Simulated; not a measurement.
# TaSn2: what a guessed cell relaxes into, part 2 of 3

The task: take a trial cell of TaSn2 to zero force and stress.

DFT PBE, scalar-relativistic, plane waves, PAW.

### Step 3. Coarse relaxation

The input, input.yaml:

```yaml
crystal:
  lattice:
    - [4.56007733, 0.0, 0.0]
    - [0.0, 4.56007733, 0.0]
    - [0.0, 0.0, 6.73524897]
  atoms:
    - { symbol: Ta, position: [0.0, 0.0, 0.0] }
    - { symbol: Sn, position: [0.5, 0.0, 0.5] }
    - { symbol: Sn, position: [0.0, 0.5, 0.5] }
basis:
  ecutwfc: 420
kpoints:
  mp_grid: { grid: [4, 4, 4] }
hamiltonian:
  xc: pbe
scf:
  occupations: { method: gaussian, width: 0.1 }
  lower_state_search: "off"
output:
  forces: true
  stress: true
  eigenvalues: true
relax:
  adjacent_minimum: "off"
  f_tol: 0.04
  max_steps: 70
  cell: { stress_tol: 0.4 }
```

Started as:

```
dft run input.yaml --threads 1 --pin off --max-ram 2560MiB --backend cpu --events-out ev --progress --plain --runs-dir out
```

The program printed:

```text
Warning: RAYON_NUM_THREADS=1 ignored (pool sized by the plan → 1); use --threads N
Engine: dft, x86_64-unknown-linux-gnu
Pseudopotentials: kind: paw
Pseudopotential: Ta, paw, valence charge 13, recommended cutoff 420 eV (normal), Ta.paw
Pseudopotential: Sn, paw, valence charge 14, recommended cutoff 420 eV (normal), Sn.paw
Functional definition: PBE
  parameter kappa = 0.804
  parameter beta = 0.06672455060314922
  exchange = pbe_x(kappa = kappa, mu = beta*pi^2/3)
  correlation = pbe_c(beta = beta)
Crystal: 3 atoms, lattice volume = 140.055 Å³
Basis set: ecut = 420 eV, 2759 PW (Γ), exchange–correlation on 64×64×96 points (8 copies of the dense FFT grid, shifted against one another)
Bands: 25, of which v1, the nominal top of the filled ones, is band 21 counted from 1 (20 counted from 0)
Symmetry: 16 space group operations
Space group: P4/mmm (ITA 123), of the structure as read, at distance tolerance 5.2e-5 Å
k-points: 18 of 64
Non-local potential: Ta, projectors of the file, l = 0: 3, l = 1: 2, l = 2: 2, l = 3: 1
Non-local potential: Sn, projectors of the file, l = 0: 2, l = 1: 2, l = 2: 2, l = 3: 2
PAW form: soft (Blöchl's): semilocal exchange-correlation on the pseudo side does not see the compensation charge
PAW one-centre angular grid: Ta, 590 points (default); XC on 64 Gauss nodes
PAW one-centre angular grid: Sn, 590 points (default); XC on 64 Gauss nodes
Initial density: superposition of atomic densities (neutral atoms: chi_scale 0, normalization atom), corrected by the library's trained network
Initial wavefunctions: pseudopotential atomic-orbital guess
Functional: x = pbe(κ = 0.804, μ = 0.2195149727645171), c = pbe(β = 0.06672455060314922)
SCF iter   1: F=—  HF=-21973.173105 eV  |F-HF|=—  |Δ(HF+E_count)|=         —  Δρ=5.03e-3  dr2=3.25e-2  ethr=1.77e-3  ⟨swp⟩=5.9  Hψ=1853  notcnv=0
preconditioner: auto → LDOS  [metal: Δε(μ)=0.016 eV  Ē_g=3.408 eV  σ=0.100 eV  W_gap=0.09  n_scr=28 (ndim 8)  ℏωp=11.3 eV  f_vac=0.054  D(μ)=10.50/eV (n_scr^D=122)  β→1.0]
SCF iter   2: F=—  HF=-21973.177235 eV  |F-HF|=—  |Δ(HF+E_count)|=   4.13e-3  Δρ=3.05e-3  dr2=1.21e-2  ethr=7.93e-5  ⟨swp⟩=2.0  Hψ=699  notcnv=0
SCF iter   3: F=—  HF=-21973.175837 eV  |F-HF|=—  |Δ(HF+E_count)|=   1.40e-3  Δρ=1.77e-3  dr2=3.69e-3  ethr=2.95e-5  ⟨swp⟩=2.0  Hψ=758  notcnv=0
SCF iter   4: F=—  HF=-21973.175238 eV  |F-HF|=—  |Δ(HF+E_count)|=   5.99e-4  Δρ=3.88e-4  dr2=1.83e-4  ethr=9.00e-6  ⟨swp⟩=1.3  Hψ=455  notcnv=0
SCF iter   5: F=—  HF=-21973.175273 eV  |F-HF|=—  |Δ(HF+E_count)|=   3.54e-5  Δρ=9.03e-5  dr2=2.05e-5  ethr=4.45e-7  ⟨swp⟩=2.2  Hψ=608  notcnv=0
SCF iter   6: F=—  HF=-21973.175284 eV  |F-HF|=—  |Δ(HF+E_count)|=   1.06e-5  Δρ=1.85e-5  dr2=6.36e-7  ethr=4.99e-8  ⟨swp⟩=3.0  Hψ=843  notcnv=0
SCF iter   7: F=-21973.175284 eV  HF=-21973.175284 eV  |F-HF|=2.87e-8  |Δ(HF+E_count)|=   4.42e-7  Δρ=5.48e-6  dr2=5.61e-8  ethr=2.44e-10  ⟨swp⟩=6.3  Hψ=1892  notcnv=0
SCF 1 converged in 7 iterations: F = -21973.175284 eV  dr2 = 5.61e-8
relax step   1: F+E_penalty+E_count = -21973.17528434 eV  Δ(F+E_penalty+E_count) = +0.000e0 eV  max|allowed force component| = 8.914e-29 eV/Å  Δτ_max = 0.0000 Å  P = -8.972 GPa  Ω = 140.055 Å³  (7 SCF iters, dr2 threshold 1.00e-7 eV, accepted)
Crystal: 3 atoms, lattice volume = 125.174 Å³
Basis set: ecut = 420 eV, 2469 PW (Γ), exchange–correlation on 64×64×96 points (8 copies of the dense FFT grid, shifted against one another)
Initial density: handed on by an earlier stage of this run
Initial wavefunctions: those handed on with the density
iter 1 solved again at ethr=3.89e-5 eV; its pass at ethr=3.10e-3 eV (dr2=1.59e-2 eV) is discarded
SCF iter   1: F=—  HF=-21974.113994 eV  |F-HF|=—  |Δ(HF+E_count)|=         —  Δρ=2.92e-3  dr2=1.65e-2  ethr=3.89e-5  ⟨swp⟩=2.0  Hψ=2509  notcnv=0
preconditioner: auto → LDOS  [metal: Δε(μ)=0.012 eV  Ē_g=3.641 eV  σ=0.100 eV  W_gap=0.07  n_scr=28 (ndim 8)  ℏωp=12.0 eV  f_vac=0.038  D(μ)=8.60/eV (n_scr^D=98)  β→1.0]
SCF iter   2: F=—  HF=-21974.112616 eV  |F-HF|=—  |Δ(HF+E_count)|=   1.38e-3  Δρ=1.67e-3  dr2=3.83e-3  ethr=3.89e-5  ⟨swp⟩=3.1  Hψ=826  notcnv=0
SCF iter   3: F=—  HF=-21974.112555 eV  |F-HF|=—  |Δ(HF+E_count)|=   6.03e-5  Δρ=1.39e-3  dr2=2.29e-3  ethr=9.35e-6  ⟨swp⟩=2.0  Hψ=818  notcnv=0
SCF iter   4: F=—  HF=-21974.112162 eV  |F-HF|=—  |Δ(HF+E_count)|=   3.94e-4  Δρ=3.63e-4  dr2=2.23e-4  ethr=5.58e-6  ⟨swp⟩=1.3  Hψ=455  notcnv=0
SCF iter   5: F=—  HF=-21974.112160 eV  |F-HF|=—  |Δ(HF+E_count)|=   1.65e-6  Δρ=2.14e-4  dr2=8.23e-5  ethr=5.43e-7  ⟨swp⟩=2.1  Hψ=745  notcnv=0
SCF iter   6: F=—  HF=-21974.112148 eV  |F-HF|=—  |Δ(HF+E_count)|=   1.23e-5  Δρ=3.12e-5  dr2=1.47e-6  ethr=2.01e-7  ⟨swp⟩=2.8  Hψ=770  notcnv=0
SCF iter   7: F=-21974.112148 eV  HF=-21974.112148 eV  |F-HF|=1.01e-7  |Δ(HF+E_count)|=   3.92e-7  Δρ=8.72e-6  dr2=2.03e-7  ethr=7.32e-10  ⟨swp⟩=6.4  Hψ=1942  notcnv=0
SCF 2 converged in 7 iterations: F = -21974.112148 eV  dr2 = 2.03e-7
relax step   2: F+E_penalty+E_count = -21974.11214832 eV  Δ(F+E_penalty+E_count) = -9.369e-1 eV  max|allowed force component| = 2.718e-29 eV/Å  Δτ_max = 0.0000 Å  P = -9.953 GPa  Ω = 125.174 Å³  energy of the carried Pulay correction = +1.458e-3 eV  (7 SCF iters, dr2 threshold 3.00e-7 eV, accepted)
Crystal: 3 atoms, lattice volume = 112.902 Å³
Basis set: ecut = 420 eV, 2173 PW (Γ), exchange–correlation on 64×64×96 points (8 copies of the dense FFT grid, shifted against one another)
iter 1 solved again at ethr=2.23e-5 eV; its pass at ethr=3.10e-3 eV (dr2=9.16e-3 eV) is discarded
SCF iter   1: F=—  HF=-21974.998402 eV  |F-HF|=—  |Δ(HF+E_count)|=         —  Δρ=2.80e-3  dr2=1.02e-2  ethr=2.23e-5  ⟨swp⟩=2.5  Hψ=2747  notcnv=0
preconditioner: auto → LDOS  [metal: Δε(μ)=0.002 eV  Ē_g=3.912 eV  σ=0.100 eV  W_gap=0.01  n_scr=20 (ndim 8)  ℏωp=12.6 eV  f_vac=0.026  D(μ)=7.84/eV (n_scr^D=90)  β→1.0]
SCF iter   2: F=—  HF=-21974.998044 eV  |F-HF|=—  |Δ(HF+E_count)|=   3.58e-4  Δρ=1.87e-3  dr2=3.76e-3  ethr=2.23e-5  ⟨swp⟩=2.8  Hψ=837  notcnv=0
SCF iter   3: F=—  HF=-21974.997622 eV  |F-HF|=—  |Δ(HF+E_count)|=   4.21e-4  Δρ=1.11e-3  dr2=1.39e-3  ethr=9.16e-6  ⟨swp⟩=2.0  Hψ=815  notcnv=0
SCF iter   4: F=—  HF=-21974.997414 eV  |F-HF|=—  |Δ(HF+E_count)|=   2.09e-4  Δρ=3.80e-4  dr2=1.82e-4  ethr=3.39e-6  ⟨swp⟩=1.2  Hψ=454  notcnv=0
SCF iter   5: F=—  HF=-21974.997394 eV  |F-HF|=—  |Δ(HF+E_count)|=   1.92e-5  Δρ=1.47e-4  dr2=3.50e-5  ethr=4.43e-7  ⟨swp⟩=2.6  Hψ=753  notcnv=0
SCF iter   6: F=—  HF=-21974.997389 eV  |F-HF|=—  |Δ(HF+E_count)|=   5.16e-6  Δρ=2.04e-5  dr2=8.99e-7  ethr=8.53e-8  ⟨swp⟩=2.8  Hψ=765  notcnv=0
SCF iter   7: F=-21974.997389 eV  HF=-21974.997389 eV  |F-HF|=8.02e-8  |Δ(HF+E_count)|=   9.47e-8  Δρ=5.85e-6  dr2=1.04e-7  ethr=7.32e-10  ⟨swp⟩=5.8  Hψ=1742  notcnv=0
SCF 3 converged in 7 iterations: F = -21974.997389 eV  dr2 = 1.04e-7
relax step   3: F+E_penalty+E_count = -21974.99738933 eV  Δ(F+E_penalty+E_count) = -8.852e-1 eV  max|allowed force component| = 4.174e-30 eV/Å  Δτ_max = 0.0000 Å  P = -10.456 GPa  Ω = 112.902 Å³  energy of the carried Pulay correction = +2.788e-3 eV  (7 SCF iters, dr2 threshold 3.00e-7 eV, accepted)
[... from here on, the SCF cycles and remarks between the steps are left out ...]
relax step   4: F+E_penalty+E_count = -21975.86599229 eV  Δ(F+E_penalty+E_count) = -8.686e-1 eV  max|allowed force component| = 6.360e-30 eV/Å  Δτ_max = 0.0000 Å  P = -10.608 GPa  Ω = 102.527 Å³  energy of the carried Pulay correction = +4.013e-3 eV  (7 SCF iters, dr2 threshold 3.00e-7 eV, accepted)
relax step   5: F+E_penalty+E_count = -21976.70035270 eV  Δ(F+E_penalty+E_count) = -8.344e-1 eV  max|allowed force component| = 1.260e-29 eV/Å  Δτ_max = 0.0000 Å  P = -10.016 GPa  Ω = 94.030 Å³  energy of the carried Pulay correction = +5.093e-3 eV  (7 SCF iters, dr2 threshold 3.00e-7 eV, accepted)
relax step   6: F+E_penalty+E_count = -21977.48512378 eV  Δ(F+E_penalty+E_count) = -7.848e-1 eV  max|allowed force component| = 1.052e-29 eV/Å  Δτ_max = 0.0000 Å  P = -8.581 GPa  Ω = 86.874 Å³  energy of the carried Pulay correction = +6.061e-3 eV  (7 SCF iters, dr2 threshold 3.00e-7 eV, accepted)
relax step   7: F+E_penalty+E_count = -21978.14559238 eV  Δ(F+E_penalty+E_count) = -6.605e-1 eV  max|allowed force component| = 6.653e-29 eV/Å  Δτ_max = 0.0000 Å  P = -5.948 GPa  Ω = 80.914 Å³  energy of the carried Pulay correction = +6.910e-3 eV  (6 SCF iters, dr2 threshold 3.00e-7 eV, accepted)
relax step   8: F+E_penalty+E_count = -21978.57504931 eV  Δ(F+E_penalty+E_count) = -4.295e-1 eV  max|allowed force component| = 4.010e-30 eV/Å  Δτ_max = 0.0000 Å  P = -1.365 GPa  Ω = 75.584 Å³  energy of the carried Pulay correction = +7.706e-3 eV  (7 SCF iters, dr2 threshold 3.00e-7 eV, accepted)
relax step   9: F+E_penalty+E_count = -21978.93127477 eV  Δ(F+E_penalty+E_count) = -3.562e-1 eV  max|allowed force component| = 1.262e-29 eV/Å  Δτ_max = 0.0000 Å  P = +2.294 GPa  Ω = 73.083 Å³  energy of the carried Pulay correction = +8.071e-3 eV  (7 SCF iters, dr2 threshold 3.00e-7 eV, accepted)
relax step  10: F+E_penalty+E_count = -21979.25012316 eV  Δ(F+E_penalty+E_count) = -3.188e-1 eV  max|allowed force component| = 4.010e-30 eV/Å  Δτ_max = 0.0000 Å  P = +2.507 GPa  Ω = 73.028 Å³  energy of the carried Pulay correction = +8.036e-3 eV  (6 SCF iters, dr2 threshold 3.00e-7 eV, accepted)
relax step  11: F+E_penalty+E_count = -21979.28866370 eV  Δ(F+E_penalty+E_count) = -3.854e-2 eV  max|allowed force component| = 6.538e-30 eV/Å  Δτ_max = 0.0000 Å  P = -4.128 GPa  Ω = 79.076 Å³  energy of the carried Pulay correction = +7.054e-3 eV  (6 SCF iters, dr2 threshold 3.00e-7 eV, accepted)
relax step  12: F+E_penalty+E_count = -21979.59363500 eV  Δ(F+E_penalty+E_count) = -3.050e-1 eV  max|allowed force component| = 1.242e-29 eV/Å  Δτ_max = 0.0000 Å  P = +0.111 GPa  Ω = 74.291 Å³  energy of the carried Pulay correction = +7.771e-3 eV  (7 SCF iters, dr2 threshold 3.00e-7 eV, accepted)
relax step  13: F+E_penalty+E_count = -21979.91007776 eV  Δ(F+E_penalty+E_count) = -3.164e-1 eV  max|allowed force component| = 3.392e-29 eV/Å  Δτ_max = 0.0000 Å  P = +5.418 GPa  Ω = 71.529 Å³  energy of the carried Pulay correction = +8.178e-3 eV  (8 SCF iters, dr2 threshold 3.00e-7 eV, accepted)
relax step  14: F+E_penalty+E_count = -21979.97950996 eV  Δ(F+E_penalty+E_count) = -6.943e-2 eV  max|allowed force component| = 1.683e-29 eV/Å  Δτ_max = 0.0000 Å  P = +0.460 GPa  Ω = 75.348 Å³  energy of the carried Pulay correction = +7.546e-3 eV  (7 SCF iters, dr2 threshold 3.00e-7 eV, accepted)
relax step  15: F+E_penalty+E_count = -21979.97854519 eV  Δ(F+E_penalty+E_count) = +9.648e-4 eV  max|allowed force component| = 7.823e-30 eV/Å  Δτ_max = 0.0000 Å  P = -0.359 GPa  Ω = 75.818 Å³  energy of the carried Pulay correction = +7.476e-3 eV  (5 SCF iters, dr2 threshold 3.00e-7 eV, rejected (line search))
relax step  16: F+E_penalty+E_count = -21979.98050465 eV  Δ(F+E_penalty+E_count) = -9.947e-4 eV  max|allowed force component| = 9.657e-30 eV/Å  Δτ_max = 0.0000 Å  P = -0.025 GPa  Ω = 75.666 Å³  energy of the carried Pulay correction = +7.497e-3 eV  (7 SCF iters, accepted)
Basis set: ecut = 420 eV, 1503 PW (Γ), exchange–correlation on 72×72×48 points (8 copies of the dense FFT grid, shifted against one another)
Initial wavefunctions: pseudopotential atomic-orbital guess (no wavefunctions were taken with the density)
iter 1 solved again at ethr=3.29e-8 eV; its pass at ethr=3.10e-3 eV (dr2=1.35e-5 eV) is discarded
SCF iter   1: F=—  HF=-21979.980890 eV  |F-HF|=—  |Δ(HF+E_count)|=         —  Δρ=2.76e-4  dr2=3.51e-6  ethr=3.29e-8  ⟨swp⟩=3.8  Hψ=3352  notcnv=0
preconditioner: auto → LDOS  [insulator: Δε(μ)=0.128 eV  Ē_g=16.614 eV  σ=0.100 eV  W_gap=0.54  n_scr=18 (ndim 8)  ℏωp=24.5 eV  f_vac=0.033  D(μ)=2.26/eV (n_scr^D=10)  ε∞_Penn≈3.2  β→1.0]
SCF iter   2: F=—  HF=-21979.981183 eV  |F-HF|=—  |Δ(HF+E_count)|=   2.93e-4  Δρ=1.64e-5  dr2=2.32e-7  ethr=8.57e-9  ⟨swp⟩=2.0  Hψ=821  notcnv=0
SCF iter   3: F=—  HF=-21979.981183 eV  |F-HF|=—  |Δ(HF+E_count)|=   2.01e-8  Δρ=4.73e-6  dr2=1.57e-8  ethr=5.65e-10  ⟨swp⟩=2.0  Hψ=760  notcnv=0
SCF iter   4: F=-21979.981183 eV  HF=-21979.981183 eV  |F-HF|=1.46e-9  |Δ(HF+E_count)|=   3.31e-9  Δρ=1.52e-6  dr2=1.87e-9  ethr=4.68e-12  ⟨swp⟩=5.7  Hψ=1883  notcnv=0
SCF 17 converged in 4 iterations: F = -21979.981183 eV  dr2 = 1.87e-9
relax step  17: F+E_penalty+E_count = -21979.98118315 eV  Δ(F+E_penalty+E_count) = -6.785e-4 eV  max|allowed force component| = 6.179e-30 eV/Å  Δτ_max = 0.0000 Å  P = -0.013 GPa  Ω = 75.666 Å³  stress off target by 4.94e-2 GPa  SCF on the basis re-selected at this cell (its energy is not comparable with the rows above)  (4 SCF iters)
basis re-selected at this cell: Δ(F+E_penalty+E_count) = -6.785e-4 eV, ΔP = +0.012 GPa vs the last step (what re-selecting the basis moved, of the pressure what is left beyond the Pulay correction that the steps carried, after the strain that the cell walked since its last selection, with what the two solves' SCF thresholds leave and, on support functions, any second-order correction that the steps lacked; it is no measure of the basis error at this ecutwfc). The dense FFT grid was sized anew with the basis: this SCF ran on 36×36×24 points, the steps before it on 32×32×48, so part of this shift can come from that change (see relax.cell in the input reference). This SCF's stress stands 4.94e-2 GPa from its target on what of the cell is left free (relax.cell.stress_tol is 4.00e-1 GPa) and its largest allowed force component is 6.18e-30 eV/Å (relax.f_tol is 4.00e-2 eV/Å): within both
SCF converged after 4 iterations
Free energy (F): -21979.981183 eV
Harris-Foulkes:  -21979.981183 eV  (|F-HF|=1.46e-9)
Internal energy: -21979.969886 eV  (E = F + TS)
E sigma→0 (E₀):  -21979.975534 eV
Entropy (-TS):   -0.011297 eV (-3.766 meV/atom)
Fermi energy:    12.427338 eV
--- Per-component energies (eV) ---
  E_band       = -323.062457
  E_kinetic    = 740.885508
  E_local      = -2724.920188  (includes V_loc(G=0)·N_el)
  E_nonlocal   = -49.325839
  E_hartree    = 1467.163494
  E_xc         = -982.695669
  E_vxc        = -395.369383  (∫ρ·V_xc dr)
  E_paw        = -16672.477464  (= ΣΔE_a)
  E_vpaw       = -828.662559  (= ΣTr[D̂ρ^β])
  E_aug_tail   = 0.000132  (compensation charges beyond the density's cutoff)
  E_ewald      = -3758.599861
  E_smearing   = -0.011297  (= −TS)
  E_closure    = 0.000000  (closes the sum)
  Σ components = -21979.981183   (vs F -21979.981183, Δ=0.00e0)
--- Forces (eV/Å), atoms counted from 1 ---
  atom   1  Ta     0.00000000    -0.00000000     0.00000000
  atom   2  Sn    -0.00000000    -0.00000000     0.00000000
  atom   3  Sn    -0.00000000     0.00000000     0.00000000
  max |Σ_I F_I| component: 9.86e-30 eV/Å
--- Stress (GPa, compression-positive) ---
        0.005309       0.000000       0.000000
        0.000000       0.005309      -0.000000
        0.000000      -0.000000      -0.049430
  P = ⅓ Tr σ = -0.0129 GPa (-0.129 kbar)
--- Band table (eV; the first three rows and the last of 18) ---
  k-point 0: bands = ["-55.7350", "-22.3266", "-22.3266", "-21.9878", "-9.4676", "-9.4222", "-9.3166", "-9.2796", "-9.2288", "-9.2288", "-9.2022", "-9.1493", "-9.1493", "-9.1493", "1.4377", "4.6359", "9.1872", "9.1872", "9.8485", "11.9152", "14.2598", "14.2598", "14.3910", "14.3910", "14.7690"]
  k-point 1: bands = ["-55.7249", "-22.3056", "-22.3056", "-22.2028", "-9.3509", "-9.3056", "-9.2981", "-9.2873", "-9.2873", "-9.2106", "-9.1999", "-9.1999", "-9.1461", "-9.1445", "2.5633", "5.6389", "8.9990", "8.9990", "10.5191", "12.3266", "13.1132", "13.5136", "13.5136", "13.5478", "16.2794"]
  k-point 2: bands = ["-55.7148", "-22.4105", "-22.2845", "-22.2845", "-9.3449", "-9.3449", "-9.2968", "-9.2945", "-9.2498", "-9.2498", "-9.2450", "-9.1397", "-9.0786", "-9.0164", "5.1759", "6.7279", "8.5999", "8.5999", "8.6708", "8.8502", "12.8389", "15.2363", "15.2363", "16.2109", "16.2109"]
  k-point 17: bands = ["-55.7148", "-22.4047", "-22.2811", "-22.2811", "-9.3677", "-9.3211", "-9.3103", "-9.2792", "-9.2792", "-9.2671", "-9.2329", "-9.2329", "-9.0407", "-9.0407", "5.8877", "5.8877", "9.1270", "9.1270", "9.7647", "10.8527", "11.6796", "11.9373", "12.7930", "14.4439", "14.4439"]
--- Relaxed structure (16 steps of the walk, 15 accepted, 1 SCFs on fresh bases) ---
  F+E_penalty+E_count = -21979.98118315 eV   max|allowed force component| = 6.179e-30 eV/Å   (the final SCF, on the basis selected at the relaxed cell)
  cell:  # Å, volume = 75.6663 Å³
    - [4.963229246200496, -9.174443827296659e-33, -5.2524483049992366e-33]
    - [-3.255447809685911e-33, 4.963229246200496, 1.6700024478258893e-33]
    - [-1.4189774254824593e-32, 2.4665990185339246e-33, 3.0716647062664904]
  atoms:
    - { symbol: Ta, position: [4.271020989073462e-33, 7.259070082295205e-36, -3.5123903979897768e-37] }
    - { symbol: Sn, position: [0.5, 5.733015576358146e-35, 0.5] }
    - { symbol: Sn, position: [-2.0993079447371032e-33, 0.5, 0.5] }
```

It took 37 s on 1 thread of Intel Xeon Platinum 8488C (Sapphire Rapids), shared host; peak memory 0.44 GiB.

Relaxation path:

```
step  E - E(step 1) (eV/cell)  largest force component (eV/Å)  pressure (GPa)  volume (Å³)
   1                   0.0000                          0.0000           -8.97       140.05
   2                  -0.9369                          0.0000           -9.95       125.17
   3                  -1.8221                          0.0000          -10.46       112.90
   4                  -2.6907                          0.0000          -10.61       102.53
   5                  -3.5251                          0.0000          -10.02        94.03
   6                  -4.3098                          0.0000           -8.58        86.87
   7                  -4.9703                          0.0000           -5.95        80.91
   8                  -5.3998                          0.0000           -1.36        75.58
   9                  -5.7560                          0.0000            2.29        73.08
  10                  -6.0748                          0.0000            2.51        73.03
  11                  -6.1134                          0.0000           -4.13        79.08
  12                  -6.4184                          0.0000            0.11        74.29
  13                  -6.7348                          0.0000            5.42        71.53
  14                  -6.8042                          0.0000            0.46        75.35
  15                  -6.8033                          0.0000           -0.36        75.82
  16                  -6.8052                          0.0000           -0.03        75.67
  17                  -6.8059                          0.0000           -0.01        75.67
```

Step 1 is the start. Step 17 repeats the geometry before it on a plane-wave basis chosen anew for that cell, so its energy need not be comparable with the rows above. Step 15 was tried and not accepted.

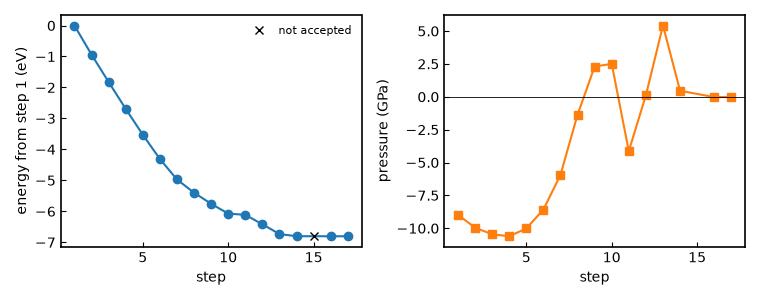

Energy and pressure along the relaxation.

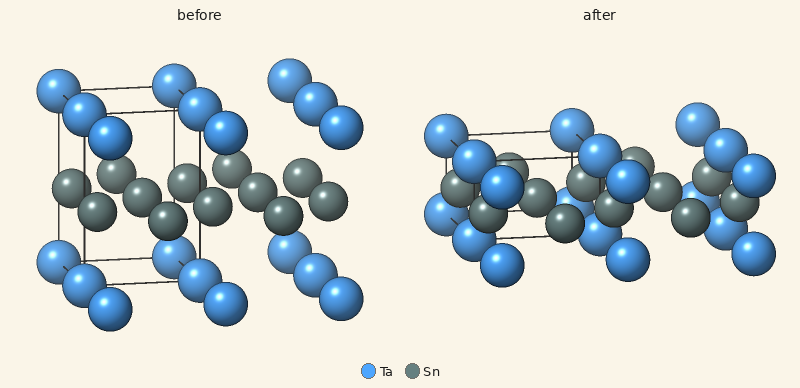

The structure before (left) and after (right) the relaxation, drawn at the same scale.

|  | before | after | change |
| --- | --- | --- | --- |
| a (Å) | 4.560 | 4.963 | +8.8 % |
| b (Å) | 4.560 | 4.963 | +8.8 % |
| c (Å) | 6.735 | 3.072 | -54.4 % |
| volume (Å³/atom) | 46.68 | 25.22 | -46.0 % |
| shortest distance (Å) | 3.224 | 2.918 | -9.5 % |
| space group (0.01 Å) | P4/mmm | P4/mmm | same |

The run keeps the 16 symmetry operations of the start, so it could not have lowered the symmetry.

[end of part 2 of 3]
